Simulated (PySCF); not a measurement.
## Single-point calculation, with input and output: CSr (charge −1)

- system: CSr, charge −1, multiplicity 2
- method: UHF/ano-rcc-vdzp, mp2 (PySCF 2.14.0)

The run did not end well.

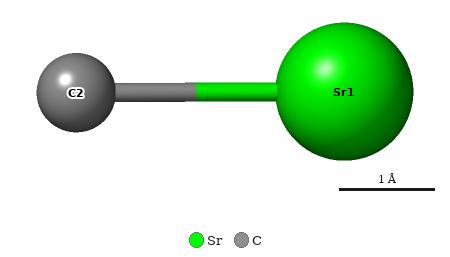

Figure 1. The structure (ball-and-stick view, seen on its broad side; atoms are numbered from 1 in the order of the input). Sticks mark near contacts. Bond lengths as drawn: C–Sr 2.83 Å.

Input:
```python
from pyscf import gto, scf, mp

mol = gto.M(
    atom='Sr 0 0 0; C 0 0 2.835',
    basis='ano-rcc-vdzp',
    charge=-1,
    spin=1,
    verbose=4,
)
mf = scf.UHF(mol)
mf = mf.sfx2c1e()
mf.kernel()
mp.MP2(mf, frozen=10).kernel()
mf.dip_moment()
print('orbital energies (hartree):', [e[max(0, n-3):n+3].round(4) for e, n in zip(mf.mo_energy, mol.nelec)])
```

Machine: 1 CPU thread, shared host.

Command:
```bash
OMP_NUM_THREADS=1 python input.py
```

Log:
```
PySCF version 2.14.0

[INPUT] verbose = 4
[INPUT] num. atoms = 2
[INPUT] num. electrons = 45
[INPUT] charge = -1
[INPUT] spin (= nelec alpha-beta = 2S) = 1
[INPUT] symmetry False subgroup None
[INPUT] Mole.unit = angstrom
[INPUT] Symbol           X                Y                Z      unit          X                Y                Z       unit  Magmom
[INPUT]  1 Sr     0.000000000000   0.000000000000   0.000000000000 AA    0.000000000000   0.000000000000   0.000000000000 Bohr   0.0
[INPUT]  2 C      0.000000000000   0.000000000000   2.835000000000 AA    0.000000000000   0.000000000000   5.357373563142 Bohr   0.0

nuclear repulsion = 42.5581672274286
number of shells = 6
number of NR pGTOs = 201
number of NR cGTOs = 45
basis = ano-rcc-vdzp
ecp = {}

******** <class 'pyscf.x2c.sfx2c1e.sfX2C1eUHF'> ********
method = sfX2C1eUHF
initial guess = minao
damping factor = 0
level_shift factor = 0
DIIS = <class 'pyscf.scf.diis.CDIIS'>
diis_start_cycle = 1
diis_space = 8
diis_damp = 0
SCF conv_tol = 1e-09
SCF conv_tol_grad = None
SCF max_cycles = 50
direct_scf = True
direct_scf_tol = 1e-13
number electrons alpha = 23  beta = 22

******** <class 'pyscf.x2c.sfx2c1e.SpinFreeX2CHelper'> ********
approx = 1e
xuncontract = 1
Set gradient conv threshold to 3.16228e-05
init E= -3214.67096371844
  alpha nocc = 23  HOMO = -0.0694794877065035  LUMO = -0.0574607050510025

WARN: beta  nocc = 22  HOMO -0.0694794877317273 >= LUMO -0.0694794877065035

WARN: HOMO -0.0694794877065035 >= LUMO -0.0694794877065035

cycle= 1 E= -3214.85570674428  delta_E= -0.185  |g|= 0.184  |ddm|= 1.46
  alpha nocc = 23  HOMO = 0.0410594997655045  LUMO = 0.209789656468807
  beta  nocc = 22  HOMO = 0.0598631635969529  LUMO = 0.180944836978501
  HOMO = 0.059863163597  LUMO = 0.180944836979  gap/eV = 3.29480
cycle= 2 E= -3214.87966586184  delta_E= -0.024  |g|=  0.2  |ddm|= 0.782
  alpha nocc = 23  HOMO = -0.024881971309874  LUMO = 0.196016960557294
  beta  nocc = 22  HOMO = -0.0199770193761613  LUMO = 0.181641326982495
  HOMO = -0.0199770193762  LUMO = 0.181641326982  gap/eV = 5.48631
cycle= 3 E= -3214.91981062692  delta_E= -0.0401  |g|= 0.0454  |ddm|= 0.33
  alpha nocc = 23  HOMO = -0.0299381858307746  LUMO = 0.191582029592637
  beta  nocc = 22  HOMO = -0.0315275896188096  LUMO = 0.174840862602543
  HOMO = -0.0299381858308  LUMO = 0.174840862603  gap/eV = 5.57232
cycle= 4 E= -3214.92865863496  delta_E= -0.00885  |g|= 0.0169  |ddm|= 0.248
  alpha nocc = 23  HOMO = -0.0273300032285282  LUMO = 0.190265665607089
  beta  nocc = 22  HOMO = -0.0288872288854336  LUMO = 0.174383564970535
  HOMO = -0.0273300032285  LUMO = 0.174383564971  gap/eV = 5.48891
cycle= 5 E= -3214.92990535689  delta_E= -0.00125  |g|= 0.00737  |ddm|= 0.0971
  alpha nocc = 23  HOMO = -0.0267474335940172  LUMO = 0.190635842199179
  beta  nocc = 22  HOMO = -0.0280873220502358  LUMO = 0.174062851769732
  HOMO = -0.026747433594  LUMO = 0.17406285177  gap/eV = 5.46433
cycle= 6 E= -3214.93010136195  delta_E= -0.000196  |g|= 0.00404  |ddm|= 0.0397
  alpha nocc = 23  HOMO = -0.0269051444226247  LUMO = 0.190973960188437
  beta  nocc = 22  HOMO = -0.0283915663939285  LUMO = 0.174026814854761
  HOMO = -0.0269051444226  LUMO = 0.174026814855  gap/eV = 5.46764
cycle= 7 E= -3214.93015451777  delta_E= -5.32e-05  |g|= 0.00311  |ddm|= 0.0131
  alpha nocc = 23  HOMO = -0.02661684944228  LUMO = 0.191282298171366
  beta  nocc = 22  HOMO = -0.0282365158823259  LUMO = 0.173971800796129
  HOMO = -0.0266168494423  LUMO = 0.173971800796  gap/eV = 5.45830
cycle= 8 E= -3214.93024091196  delta_E= -8.64e-05  |g|= 0.0021  |ddm|= 0.0293
  alpha nocc = 23  HOMO = -0.0263676709385074  LUMO = 0.191861789398744
  beta  nocc = 22  HOMO = -0.0284175398327411  LUMO = 0.173805728232632
  HOMO = -0.0263676709385  LUMO = 0.173805728233  gap/eV = 5.44700
cycle= 9 E= -3214.9303178342  delta_E= -7.69e-05  |g|= 0.00143  |ddm|= 0.0398
  alpha nocc = 23  HOMO = -0.0260447711002501  LUMO = 0.1923166568304
  beta  nocc = 22  HOMO = -0.028554243366431  LUMO = 0.173662846616801
  HOMO = -0.0260447711003  LUMO = 0.173662846617  gap/eV = 5.43432
cycle= 10 E= -3214.93035945458  delta_E= -4.16e-05  |g|= 0.00108  |ddm|= 0.033
  alpha nocc = 23  HOMO = -0.0257677548887627  LUMO = 0.192656352062086
  beta  nocc = 22  HOMO = -0.0286342516834105  LUMO = 0.173569494567705
  HOMO = -0.0257677548888  LUMO = 0.173569494568  gap/eV = 5.42424
cycle= 11 E= -3214.93038296262  delta_E= -2.35e-05  |g|= 0.00079  |ddm|= 0.0267
  alpha nocc = 23  HOMO = -0.0256011500955196  LUMO = 0.192933598110772
  beta  nocc = 22  HOMO = -0.027269056830862  LUMO = 0.173514732757861
  HOMO = -0.0256011500955  LUMO = 0.173514732758  gap/eV = 5.41822
cycle= 12 E= -3214.93039488657  delta_E= -1.19e-05  |g|= 0.000685  |ddm|= 0.0172
  alpha nocc = 23  HOMO = -0.0253629571573559  LUMO = 0.193355262683848
  beta  nocc = 22  HOMO = -0.0253220528047444  LUMO = 0.173445769671653
  HOMO = -0.0253220528047  LUMO = 0.173445769672  gap/eV = 5.40875
cycle= 13 E= -3214.93040787345  delta_E= -1.3e-05  |g|= 0.000541  |ddm|= 0.0234
  alpha nocc = 23  HOMO = -0.024817911452782  LUMO = 0.194424701686964
  beta  nocc = 22  HOMO = -0.021305115015789  LUMO = 0.173298317100046
  HOMO = -0.0213051150158  LUMO = 0.1732983171  gap/eV = 5.29543
cycle= 14 E= -3214.93042724397  delta_E= -1.94e-05  |g|= 0.000376  |ddm|= 0.0508
  alpha nocc = 23  HOMO = -0.0243454274460693  LUMO = 0.195445815274487
  beta  nocc = 22  HOMO = -0.0181239919435656  LUMO = 0.173154640762614
  HOMO = -0.0181239919436  LUMO = 0.173154640763  gap/eV = 5.20496
cycle= 15 E= -3214.93044087518  delta_E= -1.36e-05  |g|= 0.000457  |ddm|= 0.0437
  alpha nocc = 23  HOMO = -0.0246171415935934  LUMO = 0.194887935128188
  beta  nocc = 22  HOMO = -0.0199664605687129  LUMO = 0.173232782955008
  HOMO = -0.0199664605687  LUMO = 0.173232782955  gap/eV = 5.25722
cycle= 16 E= -3214.93043289326  delta_E= 7.98e-06  |g|= 0.000418  |ddm|= 0.0253
  alpha nocc = 23  HOMO = -0.0254759807005351  LUMO = 0.193824390139907
  beta  nocc = 22  HOMO = -0.0263117253164722  LUMO = 0.173464033270228
  HOMO = -0.0254759807005  LUMO = 0.17346403327  gap/eV = 5.41343
cycle= 17 E= -3214.93040538662  delta_E= 2.75e-05  |g|= 0.000865  |ddm|= 0.0753
  alpha nocc = 23  HOMO = -0.0243965709822602  LUMO = 0.195461455800445
  beta  nocc = 22  HOMO = -0.0183826059172847  LUMO = 0.17315530124745
  HOMO = -0.0183826059173  LUMO = 0.173155301247  gap/eV = 5.21201
cycle= 18 E= -3214.9304399883  delta_E= -3.46e-05  |g|= 0.000527  |ddm|= 0.0979
  alpha nocc = 23  HOMO = -0.02362177879406  LUMO = 0.197779183039542
  beta  nocc = 22  HOMO = -0.0135261238778142  LUMO = 0.172907796492613
  HOMO = -0.0135261238778  LUMO = 0.172907796493  gap/eV = 5.07313
cycle= 19 E= -3214.93047833493  delta_E= -3.83e-05  |g|= 0.00117  |ddm|= 0.0769
  alpha nocc = 23  HOMO = -0.023761454113234  LUMO = 0.197326162539582
  beta  nocc = 22  HOMO = -0.0143912594840954  LUMO = 0.172952234483195
  HOMO = -0.0143912594841  LUMO = 0.172952234483  gap/eV = 5.09788
cycle= 20 E= -3214.93046867124  delta_E= 9.66e-06  |g|= 0.00102  |ddm|= 0.0141
  alpha nocc = 23  HOMO = -0.0236115306675022  LUMO = 0.197870684211617
  beta  nocc = 22  HOMO = -0.0134873481423152  LUMO = 0.172894115122356
  HOMO = -0.0134873481423  LUMO = 0.172894115122  gap/eV = 5.07170
cycle= 21 E= -3214.930479724  delta_E= -1.11e-05  |g|= 0.00118  |ddm|= 0.0163
  alpha nocc = 23  HOMO = -0.0244271062659447  LUMO = 0.195448169720429
  beta  nocc = 22  HOMO = -0.0185138684242701  LUMO = 0.173138860146709
  HOMO = -0.0185138684243  LUMO = 0.173138860147  gap/eV = 5.21514
cycle= 22 E= -3214.93043987497  delta_E= 3.98e-05  |g|= 0.000513  |ddm|= 0.0794
  alpha nocc = 23  HOMO = -0.0242768928480412  LUMO = 0.195840233457586
  beta  nocc = 22  HOMO = -0.0175007066048476  LUMO = 0.173081611334739
  HOMO = -0.0175007066048  LUMO = 0.173081611335  gap/eV = 5.18601
cycle= 23 E= -3214.93044511899  delta_E= -5.24e-06  |g|= 0.000603  |ddm|= 0.0153
  alpha nocc = 23  HOMO = -0.024183757663679  LUMO = 0.196102491594073
  beta  nocc = 22  HOMO = -0.016862593736432  LUMO = 0.173046577810976
  HOMO = -0.0168625937364  LUMO = 0.173046577811  gap/eV = 5.16769
cycle= 24 E= -3214.93044889447  delta_E= -3.78e-06  |g|= 0.000661  |ddm|= 0.00983
  alpha nocc = 23  HOMO = -0.0242163168939074  LUMO = 0.19602559609048
  beta  nocc = 22  HOMO = -0.0170599994793692  LUMO = 0.173054967069995
  HOMO = -0.0170599994794  LUMO = 0.17305496707  gap/eV = 5.17329
cycle= 25 E= -3214.93044772145  delta_E= 1.17e-06  |g|= 0.000643  |ddm|= 0.00288
  alpha nocc = 23  HOMO = -0.0250876415420189  LUMO = 0.194320467793123
  beta  nocc = 22  HOMO = -0.0230478280401407  LUMO = 0.173303274490631
  HOMO = -0.0230478280401  LUMO = 0.173303274491  gap/eV = 5.34299
cycle= 26 E= -3214.93042179083  delta_E= 2.59e-05  |g|= 0.000561  |ddm|= 0.0799
  alpha nocc = 23  HOMO = -0.0241429348147575  LUMO = 0.196265533787388
  beta  nocc = 22  HOMO = -0.0165628944946801  LUMO = 0.173029087521283
  HOMO = -0.0165628944947  LUMO = 0.173029087521  gap/eV = 5.15906
cycle= 27 E= -3214.93045099704  delta_E= -2.92e-05  |g|= 0.0007  |ddm|= 0.0879
  alpha nocc = 23  HOMO = -0.0241858761598439  LUMO = 0.196146452596768
  beta  nocc = 22  HOMO = -0.0168402456358545  LUMO = 0.173041363871828
  HOMO = -0.0168402456359  LUMO = 0.173041363872  gap/eV = 5.16694
cycle= 28 E= -3214.93044921558  delta_E= 1.78e-06  |g|= 0.000674  |ddm|= 0.00421
  alpha nocc = 23  HOMO = -0.0241586371924558  LUMO = 0.196242196839469
  beta  nocc = 22  HOMO = -0.0166749187110415  LUMO = 0.173031684344765
  HOMO = -0.016674918711  LUMO = 0.173031684345  gap/eV = 5.16218
cycle= 29 E= -3214.93045038889  delta_E= -1.17e-06  |g|= 0.0007  |ddm|= 0.00288
  alpha nocc = 23  HOMO = -0.0246625592544236  LUMO = 0.195030636429544
  beta  nocc = 22  HOMO = -0.0200381925757807  LUMO = 0.17318427403932
  HOMO = -0.0200381925758  LUMO = 0.173184274039  gap/eV = 5.25785
cycle= 30 E= -3214.93043363427  delta_E= 1.68e-05  |g|= 0.0005  |ddm|= 0.0485
  alpha nocc = 23  HOMO = -0.0245628288537594  LUMO = 0.195268952807906
  beta  nocc = 22  HOMO = -0.0193553321398023  LUMO = 0.173153232163513
  HOMO = -0.0193553321398  LUMO = 0.173153232164  gap/eV = 5.23842
cycle= 31 E= -3214.93043655676  delta_E= -2.92e-06  |g|= 0.000533  |ddm|= 0.00967
  alpha nocc = 23  HOMO = -0.024537288813973  LUMO = 0.195285074328384
  beta  nocc = 22  HOMO = -0.0191218564648385  LUMO = 0.173138972054203
  HOMO = -0.0191218564648  LUMO = 0.173138972054  gap/eV = 5.23168
cycle= 32 E= -3214.93043743365  delta_E= -8.77e-07  |g|= 0.00051  |ddm|= 0.00301
  alpha nocc = 23  HOMO = -0.0259216044559833  LUMO = 0.193621266234327
  beta  nocc = 22  HOMO = -0.028657489392259  LUMO = 0.173524626812746
  HOMO = -0.025921604456  LUMO = 0.173524626813  gap/eV = 5.42721
cycle= 33 E= -3214.93038368613  delta_E= 5.37e-05  |g|= 0.00143  |ddm|= 0.123
  alpha nocc = 23  HOMO = -0.0248091474981385  LUMO = 0.194708998617839
  beta  nocc = 22  HOMO = -0.0210382138669616  LUMO = 0.173222958192656
  HOMO = -0.021038213867  LUMO = 0.173222958193  gap/eV = 5.28612
cycle= 34 E= -3214.9304295056  delta_E= -4.58e-05  |g|= 0.000492  |ddm|= 0.0965
  alpha nocc = 23  HOMO = -0.0249470708072581  LUMO = 0.194472417315033
  beta  nocc = 22  HOMO = -0.0220268361299023  LUMO = 0.173263489172919
  HOMO = -0.0220268361299  LUMO = 0.173263489173  gap/eV = 5.31412
cycle= 35 E= -3214.930425613  delta_E= 3.89e-06  |g|= 0.000523  |ddm|= 0.0128
  alpha nocc = 23  HOMO = -0.0249952371860838  LUMO = 0.194396311367952
  beta  nocc = 22  HOMO = -0.0223766743548626  LUMO = 0.173277595099561
  HOMO = -0.0223766743549  LUMO = 0.1732775951  gap/eV = 5.32402
cycle= 36 E= -3214.93042421293  delta_E= 1.4e-06  |g|= 0.000538  |ddm|= 0.00442
  alpha nocc = 23  HOMO = -0.0249335918210511  LUMO = 0.1944913812688
  beta  nocc = 22  HOMO = -0.0219315434516238  LUMO = 0.173260223669871
  HOMO = -0.0219315434516  LUMO = 0.17326022367  gap/eV = 5.31144
cycle= 37 E= -3214.93042597804  delta_E= -1.77e-06  |g|= 0.000518  |ddm|= 0.00557
  alpha nocc = 23  HOMO = -0.0250271734175236  LUMO = 0.194309423740479
  beta  nocc = 22  HOMO = -0.0226462990393148  LUMO = 0.173292899151763
  HOMO = -0.0226462990393  LUMO = 0.173292899152  gap/eV = 5.33178
cycle= 38 E= -3214.93042300663  delta_E= 2.97e-06  |g|= 0.000533  |ddm|= 0.00939
  alpha nocc = 23  HOMO = -0.0247979825205571  LUMO = 0.194744611906105
  beta  nocc = 22  HOMO = -0.0208938634394376  LUMO = 0.173207862194858
  HOMO = -0.0208938634394  LUMO = 0.173207862195  gap/eV = 5.28178
cycle= 39 E= -3214.93043002436  delta_E= -7.02e-06  |g|= 0.000509  |ddm|= 0.0232
  alpha nocc = 23  HOMO = -0.0247534444793953  LUMO = 0.194817866485748
  beta  nocc = 22  HOMO = -0.0206506244477018  LUMO = 0.173208876210023
  HOMO = -0.0206506244477  LUMO = 0.17320887621  gap/eV = 5.27519
cycle= 40 E= -3214.93043097078  delta_E= -9.46e-07  |g|= 0.000509  |ddm|= 0.00321
  alpha nocc = 23  HOMO = -0.0246747111742287  LUMO = 0.1949174903163
  beta  nocc = 22  HOMO = -0.0200487309218709  LUMO = 0.173183624056787
  HOMO = -0.0200487309219  LUMO = 0.173183624057  gap/eV = 5.25812
cycle= 41 E= -3214.93043319447  delta_E= -2.22e-06  |g|= 0.000478  |ddm|= 0.00741
  alpha nocc = 23  HOMO = -0.0231063239435845  LUMO = 0.200094676374122
  beta  nocc = 22  HOMO = -0.0106171298893212  LUMO = 0.172682961751686
  HOMO = -0.0106171298893  LUMO = 0.172682961752  gap/eV = 4.98785
cycle= 42 E= -3214.9305358645  delta_E= -0.000103  |g|= 0.00199  |ddm|= 0.157
  alpha nocc = 23  HOMO = -0.023894905553177  LUMO = 0.19704474767568
  beta  nocc = 22  HOMO = -0.0150063163737513  LUMO = 0.172940018561397
  HOMO = -0.0150063163738  LUMO = 0.172940018561  gap/eV = 5.11428
cycle= 43 E= -3214.93046337781  delta_E= 7.25e-05  |g|= 0.000941  |ddm|= 0.0807
  alpha nocc = 23  HOMO = -0.0281263972191721  LUMO = 0.195029542346767
  beta  nocc = 22  HOMO = -0.0281557260160878  LUMO = 0.174037595691596
  HOMO = -0.0281263972192  LUMO = 0.174037595692  gap/eV = 5.50116
cycle= 44 E= -3214.93000239491  delta_E= 0.000461  |g|= 0.00791  |ddm|= 0.348
  alpha nocc = 23  HOMO = -0.025892895699472  LUMO = 0.193582190936441
  beta  nocc = 22  HOMO = -0.028664386039315  LUMO = 0.173512390359851
  HOMO = -0.0258928956995  LUMO = 0.17351239036  gap/eV = 5.42609
cycle= 45 E= -3214.93038528306  delta_E= -0.000383  |g|= 0.0014  |ddm|= 0.167
  alpha nocc = 23  HOMO = -0.0257165333647413  LUMO = 0.193672948135184
  beta  nocc = 22  HOMO = -0.0278392997526829  LUMO = 0.173465888941209
  HOMO = -0.0257165333647  LUMO = 0.173465888941  gap/eV = 5.42003
cycle= 46 E= -3214.93039591617  delta_E= -1.06e-05  |g|= 0.00116  |ddm|= 0.0149
  alpha nocc = 23  HOMO = -0.0256621019058423  LUMO = 0.193706371272377
  beta  nocc = 22  HOMO = -0.0274101127637859  LUMO = 0.173451752594312
  HOMO = -0.0256621019058  LUMO = 0.173451752594  gap/eV = 5.41816
cycle= 47 E= -3214.93039880762  delta_E= -2.89e-06  |g|= 0.00109  |ddm|= 0.00459
  alpha nocc = 23  HOMO = -0.025564707019426  LUMO = 0.193770333946273
  beta  nocc = 22  HOMO = -0.0266641824905283  LUMO = 0.173428057114993
  HOMO = -0.0255647070194  LUMO = 0.173428057115  gap/eV = 5.41487
cycle= 48 E= -3214.93040350515  delta_E= -4.7e-06  |g|= 0.000967  |ddm|= 0.00807
  alpha nocc = 23  HOMO = -0.0257899039133902  LUMO = 0.193628925958833
  beta  nocc = 22  HOMO = -0.0284396090589494  LUMO = 0.173486534461704
  HOMO = -0.0257899039134  LUMO = 0.173486534462  gap/eV = 5.42259
cycle= 49 E= -3214.93039164472  delta_E= 1.19e-05  |g|= 0.00125  |ddm|= 0.019
  alpha nocc = 23  HOMO = -0.0257133825217915  LUMO = 0.193674706709468
  beta  nocc = 22  HOMO = -0.0278324159993508  LUMO = 0.173466358317655
  HOMO = -0.0257133825218  LUMO = 0.173466358318  gap/eV = 5.41996
cycle= 50 E= -3214.93039600596  delta_E= -4.36e-06  |g|= 0.00115  |ddm|= 0.00649
SCF not converged.
SCF energy = -3214.93039600596 after 50 cycles  <S^2> = 0.83008111  2S+1 = 2.078539

******** <class 'pyscf.mp.ump2.UMP2'> ********
nocc = (np.int64(13), np.int64(12)), nmo = (35, 35)
frozen orbitals 10
Init E(MP2) = -0.254986664548483
cycle = 1  E_corr(MP2) = -0.255012784325743  dE = -2.61197773e-05  norm(t2) = 0.000272355
cycle = 2  E_corr(MP2) = -0.255012840810434  dE = -5.64846908e-08  norm(t2) = 4.89224e-07
```

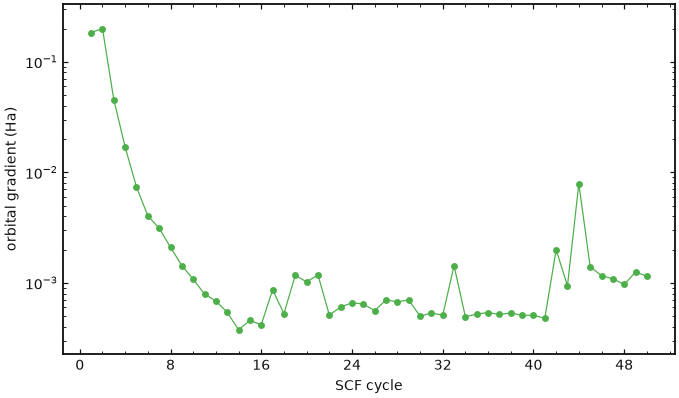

Figure 2. Convergence of the self-consistent field: orbital gradient against the SCF cycle. The residual wanders between about 5 × 10⁻⁴ and 8 × 10⁻³ in the later steps with no lasting fall.

```
E(UMP2) = -3215.18540884677  E_corr = -0.255012840810434
E(SCS-UMP2) = -3215.17660268933  E_corr = -0.24620668337024
E_corr(same-spin) = -0.0690100680026317
E_corr(oppo-spin) = -0.186002772807802
Dipole moment(X, Y, Z, Debye):  0.00002,  0.00004, -3.12815
orbital energies (hartree): [array([-0.1693, -0.1107, -0.0257,  0.1818,  0.1891,  0.2124]), array([-0.4052, -0.0287, -0.0278,  0.1735,  0.1937,  0.2191])]
```

What the run reported:

| quantity | value |
| --- | --- |
| outcome | not converged |
| SCF energy | −3214.930396 hartree |
| ⟨S²⟩ | 0.830 |
| wall time | 4.5 s |

What went wrong:

The run did not converge. Its last values are not results. The SCF reached its limit of 50 cycles, and the later steps ran on the unconverged orbitals.

Hardware: one thread of Arm Neoverse V1. The machine was shared with other jobs.
